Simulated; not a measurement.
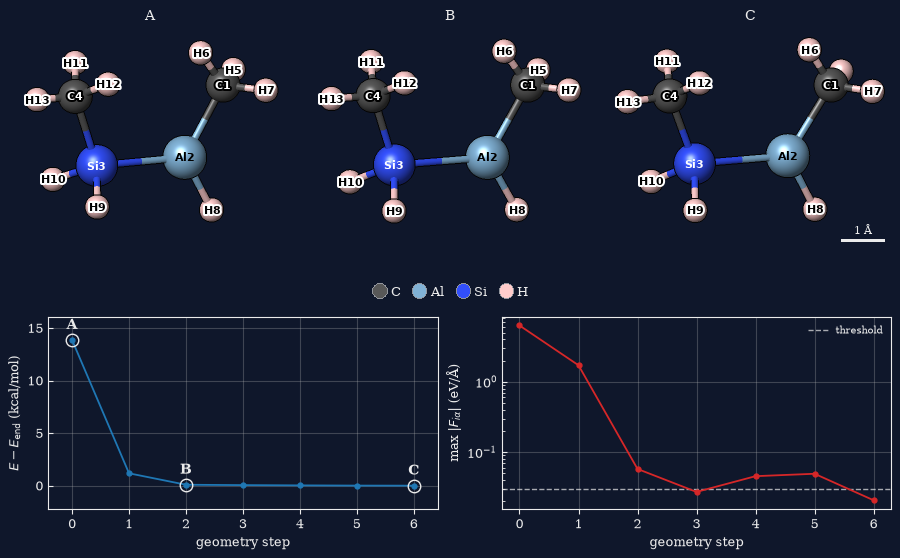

Frames of a relaxation of C2H9AlSi (coarse preliminary run), marked on the history of the run. A ball-and-stick model, seen at a tilt.

The start comes from a force field.

Method: RKS PBE-D4/def2-SVP. Settings: force threshold 0.03 eV/Å; at most 200 steps.

Q: Describe the path.

A: The largest move after the best rigid fit is that of H6, 0.25 Å. By element the largest moves are H 0.25 Å, C 0.21 Å, Si 0.09 Å, Al 0.08 Å. Some distances before and after: Al2–Si3 2.328 → 2.468 Å, C4–H13 0.992 → 1.109 Å, C4–H11 1.181 → 1.109 Å, Si3–H9 1.449 → 1.515 Å. Among the angles between lasting bonds that change: H12–C4–H13 114.4° → 108.1°, Si3–C4–H11 104.7° → 110.8°, H9–Si3–H10 110.2° → 105.1°. The energy falls by 13.9 kcal/mol in 6 geometry steps. Largest force component: 6.3 eV/Å at the start, 0.021 eV/Å at the end. The forces were under the threshold at step 3 (counted from 0), but the run went on from there. Cost: 9 s on 4 threads of Arm Neoverse V1 (shared host). From step 0 to 2: H13 moves most (0.16 Å), energy −13.8 kcal/mol. From step 2 to 6: H atoms move most (0.14 Å), energy −0.09 kcal/mol.

| step | E − E(0), kcal/mol | largest force component, eV/Å |
| --- | --- | --- |
| 0 | 0.00 | 6.3239 |
| 1 | -12.68 | 1.7199 |
| 2 | -13.77 | 0.0578 |
| 3 | -13.80 | 0.0272 |
| 4 | -13.83 | 0.0456 |
| 5 | -13.85 | 0.0493 |
| 6 | -13.86 | 0.0207 |
